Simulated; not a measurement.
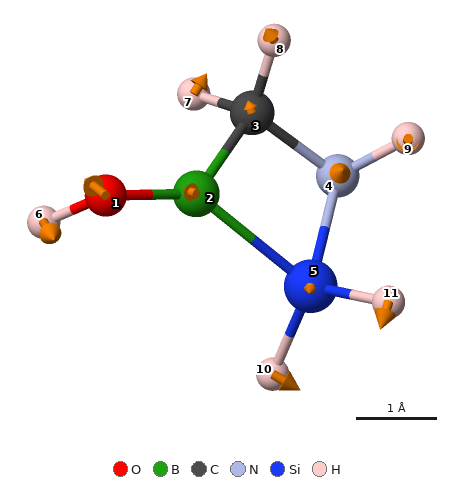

A relaxation of CH6BNOSi. The starting structure is drawn; orange arrows show the displacements, at their true length. The two geometries are superimposed by the best rigid fit.

Style: ball-and-stick. Shown at a tilt.

The run was meant to prepare an end point of a later path (torsion) calculation, from a guessed geometry; whether the relaxed structure still is that end point isn't judged here.

Method: RKS BLYP/6-31G. Set-up: no spin polarisation; force threshold 0.015 eV/Å; at most 40 steps.

What did the optimiser do to the structure, and how much energy did it gain?

Answer. The energy falls by 211.4 kJ/mol in 12 accepted moves (14 points after the start). The largest force component goes from 3.6 to 0.0039 eV/Å. The line search rejected the trial steps at points 7, 9 of the run, counted from 0. H6 moves most after the best rigid fit: 0.66 Å. Largest moves by element: H 0.66 Å, O 0.58 Å, N 0.36 Å, B 0.26 Å, C 0.17 Å, Si 0.13 Å. Near-neighbour distances that change, for instance: B2–Si5 1.936 → 2.077 Å, N4–H9 1.102 → 1.017 Å, Si5–H10 1.450 → 1.528 Å, Si5–H11 1.462 → 1.528 Å. Bond angles that change, for instance: Si5–N4–H9 104.3° → 134.5°, C3–N4–H9 101.4° → 122.1°, H10–Si5–H11 121.3° → 104.6°. Among other motions, torsion angles change about O1–B2 by about 90°.

Timing: the BLYP/6-31G relaxation behind this (11 atoms in its input) needed 1.7 min on one thread (processor not recorded). The command was `dft run input.yaml --threads 1 --pin off --max-ram 2048MiB --backend cpu --events-out ev --progress --plain --runs-dir out`. The program was a development build.
